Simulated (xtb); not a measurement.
## Run report: CH$_{4}$FGeNO, molecular dynamics

System: CH$_{4}$FGeNO.
Method: GFN1-xTB (xtb 6.7.1).

The dynamics carries a metadynamics bias.

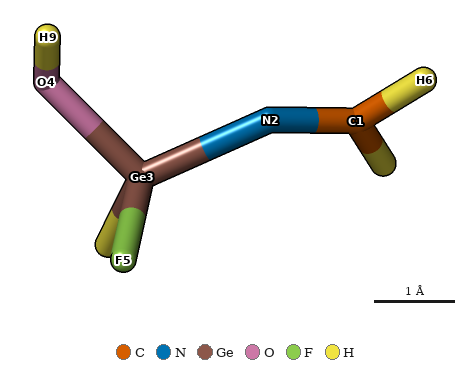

*The input geometry (stick view, seen at a tilt; atoms are numbered from 1 in the order of the input). Sticks mark near contacts.*

## The input (mol.sdf)
```

     RDKit          3D

  9  8  0  0  0  0  0  0  0  0999 V2000
   -1.4163    0.2014    1.1798 C   0  0  0  0  0  0  0  0  0  0  0  0
   -0.2770    0.0408    0.8030 N   0  0  0  0  0  0  0  0  0  0  0  0
    0.5839    0.1423   -0.7816 Ge  0  0  2  0  0  4  0  0  0  0  0  0
    1.5077   -1.2635   -1.0301 O   0  0  0  0  0  0  0  0  0  0  0  0
    1.6691    1.4234   -0.5109 F   0  0  0  0  0  0  0  0  0  0  0  0
   -1.6834    0.0989    2.2316 H   0  0  0  0  0  0  0  0  0  0  0  0
   -2.3072    0.5167    0.6077 H   0  0  0  0  0  0  0  0  0  0  0  0
    0.0068    0.4459   -2.1774 H   0  0  0  0  0  0  0  0  0  0  0  0
    2.0965   -1.5306   -0.2644 H   0  0  0  0  0  0  0  0  0  0  0  0
  2  1  2  0
  3  2  1  0
  4  3  1  0
  5  3  1  0
  6  1  1  0
  7  1  1  0
  3  8  1  6
  9  4  1  0
M  END
$$$$
```

## File input.inp
```
$chrg 0
$spin 0
$md
   temp=700
   time=0.1
   step=2
   dump=10
   hmass=4
   shake=2
   sccacc=1
$metadyn
   kpush=0.045
   alp=1.0
$wall
   potential=logfermi
   sphere: 8.8, all
$end
```

Launched with:
```bash
xtb mol.sdf --metadyn 50 --gfn1 --etemp 500 -I input.inp > xtb.out 2> xtb.err
```

## What the program printed
```
* xtb version 6.7.1
   ID    Z sym.   atoms
    1    6 C      1
    2    7 N      2
    3   32 Ge     3
    4    8 O      4
    5    9 F      5
    6    1 H      6-9
spherical wallpotential with radius    4.6567599 Å

           -------------------------------------------------
          |                Calculation Setup                |
           -------------------------------------------------

          program call               : xtb mol.sdf --metadyn 50 --gfn1 --etemp 500 -I input.inp
          coordinate file            : mol.sdf
          omp threads                :                     1

########################################################################
[WARNING] Please study the warnings concerning your input carefully
-1- prog_main_parseArguments: The use of '--gfn1' is discouraged, please use '--gfn 1' next time
########################################################################

           -------------------------------------------------
          |                 G F N 1 - x T B                 |
           -------------------------------------------------

      * Hamiltonian:
        H0-scaling (s, p, d)           1.850000    2.250000    2.000000
        zeta-weighting                 0.000000
      * Dispersion:
        s8                             2.400000
        a1                             0.630000
        a2                             5.000000
        s9                             0.000000
      * Repulsion:
        kExp                           1.500000
        rExp                           1.000000
      * Coulomb:
        alpha                          2.000000
        third order                    atomic
        anisotropic                    false
      * Halogen bond correction:
        rad-scale                      1.300000
        damping                        0.440000

          ...................................................
          :                      SETUP                      :
          :.................................................:
          :  # basis functions                  34          :
          :  # atomic orbitals                  33          :
          :  # shells                           19          :
          :  # electrons                        30          :
          :  # halogen bonds                     0          :
          :  max. iterations                   250          :
          :  Hamiltonian                  GFN1-xTB          :
          :  restarted?                      false          :
          :  GBSA solvation                  false          :
          :  PC potential                    false          :
          :  electronic temp.          500.0000000     K    :
          :  accuracy                    1.0000000          :
          :  -> integral cutoff          0.2500000E+02      :
          :  -> integral neglect         0.1000000E-07      :
          :  -> SCF convergence          0.1000000E-05 Eh   :
          :  -> wf. convergence          0.2000000E-04 e    :
          :  Broyden damping             0.4000000          :
          :  net charge                          0          :
          :  unpaired electrons                  0          :
          ...................................................

 iter      E             dE          RMSdq      gap      omega  full diag
   1    -19.0068518 -0.190069E+02  0.644E+00    4.18       0.0  T
   2    -18.9985059  0.834588E-02  0.426E+00    3.58       1.0  T
   3    -18.5205951  0.477911E+00  0.503E+00    3.48       1.0  T
   4    -19.0533402 -0.532745E+00  0.104E+00    3.56       1.0  T
   5    -19.0800718 -0.267317E-01  0.370E-01    3.66       1.0  T
   6    -19.0810946 -0.102278E-02  0.240E-01    3.66       1.0  T
   7    -19.0820969 -0.100232E-02  0.401E-02    3.68       1.0  T
   8    -19.0820842  0.127811E-04  0.296E-02    3.68       1.1  T
   9    -19.0821021 -0.179899E-04  0.311E-03    3.68      10.7  T
  10    -19.0821023 -0.165735E-06  0.870E-04    3.68      38.3  T
  11    -19.0821023 -0.119538E-07  0.403E-04    3.68      82.7  T
  12    -19.0821023 -0.331962E-08  0.211E-05    3.68    1577.0  T
  13    -19.0821023 -0.767031E-11  0.385E-06    3.68    8651.6  T

   *** convergence criteria satisfied after 13 iterations ***

         #    Occupation            Energy/Eh            Energy/eV
      -------------------------------------------------------------
         1        2.0000           -0.7953572             -21.6428
       ...           ...                  ...                  ...
         9        2.0000           -0.5309274             -14.4473
        10        2.0000           -0.5207071             -14.1692
        11        2.0000           -0.5041312             -13.7181
        12        2.0000           -0.4970590             -13.5257
        13        2.0000           -0.4956272             -13.4867
        14        2.0000           -0.4844188             -13.1817
        15        2.0000           -0.4108770             -11.1805 (HOMO)
        16                         -0.2756015              -7.4995 (LUMO)
        17                         -0.2141465              -5.8272
        18                         -0.1866564              -5.0792
        19                         -0.1742414              -4.7413
        20                         -0.1489289              -4.0526
       ...                                ...                  ...
        33                          0.7857436              21.3812
      -------------------------------------------------------------
                  HL-Gap            0.1352755 Eh            3.6810 eV
             Fermi-level           -0.3432392 Eh           -9.3400 eV

 SCC (total)                   0 d,  0 h,  0 min,  0.007 sec
 SCC setup                      ...        0 min,  0.000 sec (  1.137%)
 Dispersion                     ...        0 min,  0.000 sec (  0.431%)
 classical contributions        ...        0 min,  0.000 sec (  0.095%)
 integral evaluation            ...        0 min,  0.001 sec ( 20.413%)
 iterations                     ...        0 min,  0.003 sec ( 42.157%)
 molecular gradient             ...        0 min,  0.002 sec ( 34.356%)
 printout                       ...        0 min,  0.000 sec (  1.228%)

         :::::::::::::::::::::::::::::::::::::::::::::::::::::
         ::                     SUMMARY                     ::
         :::::::::::::::::::::::::::::::::::::::::::::::::::::
         :: total energy             -18.950441191699 Eh    ::
         :: gradient norm              0.137118624417 Eh/a0 ::
         :: HOMO-LUMO gap              3.681033078956 eV    ::
         ::.................................................::
         :: SCC energy               -19.082102324424 Eh    ::
         :: -> electrostatic           0.092357503669 Eh    ::
         :: repulsion energy           0.134144903214 Eh    ::
         :: dispersion energy         -0.002483770489 Eh    ::
         :: halogen bond corr.         0.000000000000 Eh    ::
         :: add. restraining           0.000000000001 Eh    ::
         :: total charge              -0.000000000000 e     ::
         :::::::::::::::::::::::::::::::::::::::::::::::::::::

           -------------------------------------------------
          |                Property Printout                |
           -------------------------------------------------

    * Orbital Energies and Occupations

         #    Occupation            Energy/Eh            Energy/eV
      -------------------------------------------------------------
         1        2.0000           -0.7953572             -21.6428
       ...           ...                  ...                  ...
         3        2.0000           -0.7561699             -20.5764
         4        2.0000           -0.6513489             -17.7241
         5        2.0000           -0.6220954             -16.9281
         6        2.0000           -0.5835744             -15.8799
         7        2.0000           -0.5665316             -15.4161
         8        2.0000           -0.5369227             -14.6104
         9        2.0000           -0.5309274             -14.4473
        10        2.0000           -0.5207071             -14.1692
        11        2.0000           -0.5041312             -13.7181
        12        2.0000           -0.4970590             -13.5257
        13        2.0000           -0.4956272             -13.4867
        14        2.0000           -0.4844188             -13.1817
        15        2.0000           -0.4108770             -11.1805 (HOMO)
        16                         -0.2756015              -7.4995 (LUMO)
        17                         -0.2141465              -5.8272
        18                         -0.1866564              -5.0792
        19                         -0.1742414              -4.7413
        20                         -0.1489289              -4.0526
        21                         -0.1205547              -3.2805
        22                         -0.1043910              -2.8406
        23                         -0.0832356              -2.2650
        24                         -0.0679140              -1.8480
        25                         -0.0526568              -1.4329
        26                         -0.0273307              -0.7437
       ...                                ...                  ...
        33                          0.7857436              21.3812
      -------------------------------------------------------------
                  HL-Gap            0.1352755 Eh            3.6810 eV
             Fermi-level           -0.3432392 Eh           -9.3400 eV

  Mulliken/CM5 charges         n(s)   n(p)   n(d)
     1      0.18531  0.19582   1.013  2.801  0.000
     2     -0.31221 -0.51461   1.548  3.764  0.000
     3      0.61864  0.65970   1.230  1.531  0.620
     4     -0.54842 -0.73656   1.700  4.849  0.000
     5     -0.32164 -0.33078   1.820  5.502  0.000
     6      0.01925  0.08292   0.981  0.000  0.000
     7      0.01093  0.07048   0.989  0.000  0.000
     8     -0.01004  0.05408   1.010  0.000  0.000
     9      0.35818  0.51896   0.642  0.000  0.000

Wiberg/Mayer (AO) data.
largest (>0.10) Wiberg bond orders for each atom

 ---------------------------------------------------------------------------
     #   Z sym  total        # sym  WBO       # sym  WBO       # sym  WBO
 ---------------------------------------------------------------------------
     1   6      3.960 --     2      1.947     6      0.964     7      0.956
     2   7      3.190 --     1      1.947     3      1.058
     3  32      4.224 --     4      1.166     2      1.058     5      1.023
                             8      0.857
     4   8      2.143 --     3      1.166     9      0.847
     5   9      1.158 --     3      1.023
     6   1      1.025 --     1      0.964
     7   1      1.009 --     1      0.956
     8   1      1.004 --     3      0.857
     9   1      0.876 --     4      0.847
 ---------------------------------------------------------------------------

 dipole moment from electron density (au)
     X       Y       Z
  -1.1219  -0.3870   0.7012  total (Debye):    3.504

           -------------------------------------------------
          | TOTAL ENERGY              -18.950441191699 Eh   |
          | GRADIENT NORM               0.137118624417 Eh/α |
          | HOMO-LUMO GAP               3.681033078956 eV   |
           -------------------------------------------------
           -------------------------------------------------
          |                  Meta Dynamics                  |
           -------------------------------------------------
 trajectories on xtb.trj or xtb.trj.<n>

 MD time /ps        :    0.10
 dt /fs             :    2.00
 SCC accuracy       :    1.00
 temperature /K     :  700.00
 max steps          :    50
 block length (av.) :  2500
 dumpstep(trj) /fs  :   10.00     5
 dumpstep(coords)/fs: 1000.00   500
 H atoms mass (amu) :     4
 # deg. of freedom  :    19
 SHAKE on. # bonds  :           8  all: T
 Berendsen THERMOSTAT on
 --- metadynamics parameter ---
 kpush  :    0.045
 alpha  :    1.000
 update :      50
         time (ps)    <Epot>      Ekin   <T>   T     Etot
      0    0.00      0.00000   0.0491    0.    0.   -18.90063
 average properties
 Epot               :  -18.562522641927405
 Epot (accurate SCC):  -18.933401751405320
 Ekin               :   1.8236708227031381E-002
 Etot               :  -18.544285933700372
 T                  :   606.17920217462949
 normal exit of md()

------------------------------------------------------------------------
------------------------------------------------------------------------
 total:
 *  cpu-time:     0 d,  0 h,  0 min,  0.273 sec
 * ratio c/w:     1.000 speedup
 SCF:
 *  cpu-time:     0 d,  0 h,  0 min,  0.007 sec
 * ratio c/w:     1.000 speedup
 MD:
 *  cpu-time:     0 d,  0 h,  0 min,  0.261 sec
 * ratio c/w:     1.000 speedup
```

## Trajectory as extended XYZ (Å, eV, eV/Å), 10 frames, from step=0 to step=9
```
9
Properties=species:S:1:pos:R:3 step=0 time_fs=0.0 energy=-515.64941
C    -1.4163    0.2014    1.1798
N    -0.2770    0.0408    0.8030
Ge    0.5839    0.1423   -0.7816
O     1.5077   -1.2635   -1.0301
F     1.6691    1.4234   -0.5109
H    -1.6834    0.0989    2.2316
H    -2.3072    0.5167    0.6077
H     0.0068    0.4459   -2.1774
H     2.0965   -1.5306   -0.2644
9
Properties=species:S:1:pos:R:3 step=1 time_fs=10.0 energy=-515.40802
C    -1.4074    0.2582    1.1081
N    -0.2793   -0.0376    0.7829
Ge    0.5780    0.1365   -0.7973
O     1.5203   -1.2667   -0.9831
F     1.6351    1.4261   -0.4629
H    -1.5077    0.2419    2.1934
H    -2.2869    0.5733    0.5184
H    -0.2330    0.6080   -2.0193
H     2.1666   -1.6033   -0.2951
9
Properties=species:S:1:pos:R:3 step=2 time_fs=20.0 energy=-515.21912
C    -1.3563    0.3059    1.1087
N    -0.2745   -0.1122    0.7615
Ge    0.5753    0.1285   -0.8141
O     1.5439   -1.2619   -0.9548
F     1.5996    1.4266   -0.4168
H    -1.5475    0.3855    2.1788
H    -2.1836    0.5971    0.4369
H    -0.4056    0.6920   -1.8599
H     2.2294   -1.6134   -0.3137
9
Properties=species:S:1:pos:R:3 step=3 time_fs=30.0 energy=-515.04873
C    -1.2946    0.3419    1.1211
N    -0.2539   -0.1621    0.7621
Ge    0.5687    0.1171   -0.8214
O     1.5639   -1.2532   -0.9741
F     1.5663    1.4200   -0.3749
H    -1.6906    0.5053    2.1234
H    -2.0570    0.6634    0.3891
H    -0.4838    0.7031   -1.7818
H     2.2633   -1.5403   -0.3162
9
Properties=species:S:1:pos:R:3 step=4 time_fs=40.0 energy=-515.20508
C    -1.2625    0.3716    1.0698
N    -0.2140   -0.1727    0.8050
Ge    0.5544    0.0990   -0.8068
O     1.5808   -1.2365   -1.0404
F     1.5362    1.4068   -0.3401
H    -1.7061    0.5173    2.0548
H    -1.9483    0.8154    0.3262
H    -0.4750    0.6537   -1.8098
H     2.2600   -1.3820   -0.3179
9
Properties=species:S:1:pos:R:3 step=5 time_fs=50.0 energy=-515.22228
C    -1.2515    0.4123    0.9920
N    -0.1903   -0.1554    0.8603
Ge    0.5366    0.0753   -0.7770
O     1.5989   -1.2046   -1.1304
F     1.5125    1.3893   -0.3155
H    -1.6390    0.4364    2.0105
H    -1.8081    0.9955    0.2367
H    -0.4009    0.5542   -1.9019
H     2.2272   -1.1783   -0.3501
9
Properties=species:S:1:pos:R:3 step=6 time_fs=60.0 energy=-515.08060
C    -1.2339    0.4701    0.9823
N    -0.1981   -0.1502    0.8921
Ge    0.5229    0.0511   -0.7518
O     1.6253   -1.1580   -1.2145
F     1.4980    1.3702   -0.3031
H    -1.7118    0.3990    1.9594
H    -1.6426    1.1281    0.1947
H    -0.3068    0.4300   -1.9933
H     2.2263   -0.9986   -0.4285
9
Properties=species:S:1:pos:R:3 step=7 time_fs=70.0 energy=-515.08283
C    -1.2076    0.5288    1.0396
N    -0.2343   -0.1762    0.8931
Ge    0.5145    0.0292   -0.7377
O     1.6655   -1.1034   -1.2706
F     1.4918    1.3512   -0.3027
H    -1.9139    0.4761    1.8681
H    -1.5289    1.2307    0.2493
H    -0.2542    0.3240   -2.0399
H     2.3317   -0.8871   -0.5538
9
Properties=species:S:1:pos:R:3 step=8 time_fs=80.0 energy=-515.13332
C    -1.1991    0.5783    1.0695
N    -0.3087   -0.2173    0.8694
Ge    0.5080    0.0078   -0.7258
O     1.7210   -1.0452   -1.2836
F     1.4884    1.3343   -0.3117
H    -2.0079    0.5693    1.8002
H    -1.4698    1.3826    0.3622
H    -0.2819    0.2662   -2.0230
H     2.5411   -0.8439   -0.7440
9
Properties=species:S:1:pos:R:3 step=9 time_fs=90.0 energy=-515.29359
C    -1.2261    0.6309    1.0301
N    -0.4226   -0.2500    0.8199
Ge    0.5063   -0.0147   -0.7111
O     1.7875   -0.9903   -1.2573
F     1.4800    1.3250   -0.3249
H    -1.9340    0.5745    1.8571
H    -1.3715    1.5730    0.4719
H    -0.3729    0.2493   -1.9483
H     2.7435   -0.8312   -1.0022
```

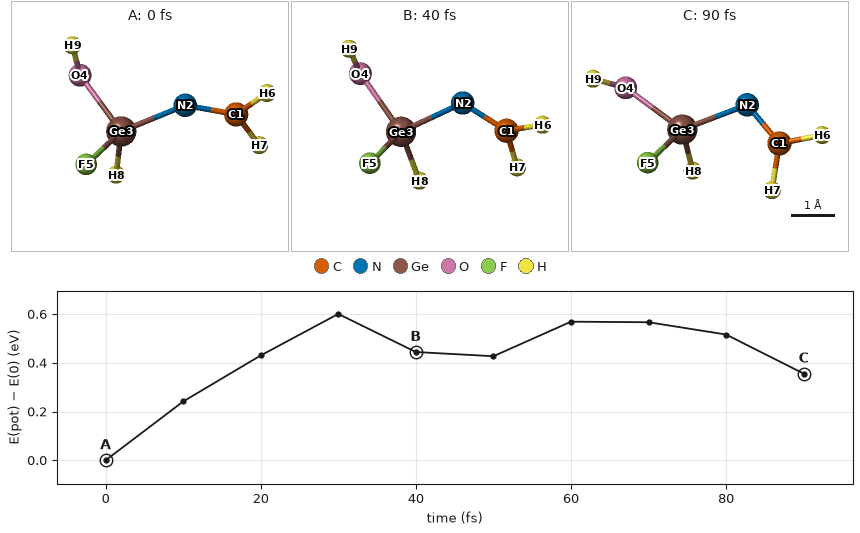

*Frames of the molecular dynamics (ball-and-stick, seen at a tilt) above the curves, on which the letters mark them.*

The trajectory kept here has 10 frames over 90 fs. The potential energy ends 0.356 eV above its first value. After an unweighted best fit of the last frame on the first, the root-mean-square displacement is 0.66 Å, and H7 has moved furthest (1.09 Å).

## Summary

```json
{"quantity": "outcome", "value": "finished"}
{"quantity": "trajectory", "value": "10 frames kept, 90 fs"}
{"quantity": "electrons treated", "value": "30"}
{"quantity": "potential energy (a single point apart from the frames shown)", "value": "−18.950441 hartree"}
{"quantity": "dispersion energy (a single point apart from the frames shown)", "value": "−0.002484 hartree"}
{"quantity": "basis functions (a single point apart from the frames shown)", "value": "34"}
{"quantity": "hardware", "value": "1 thread of Arm Neoverse V1, 24 GiB of memory available, shared host"}
{"quantity": "peak memory", "value": "0.072 GiB"}
```

## Notes

So short a trajectory is not equilibrated.
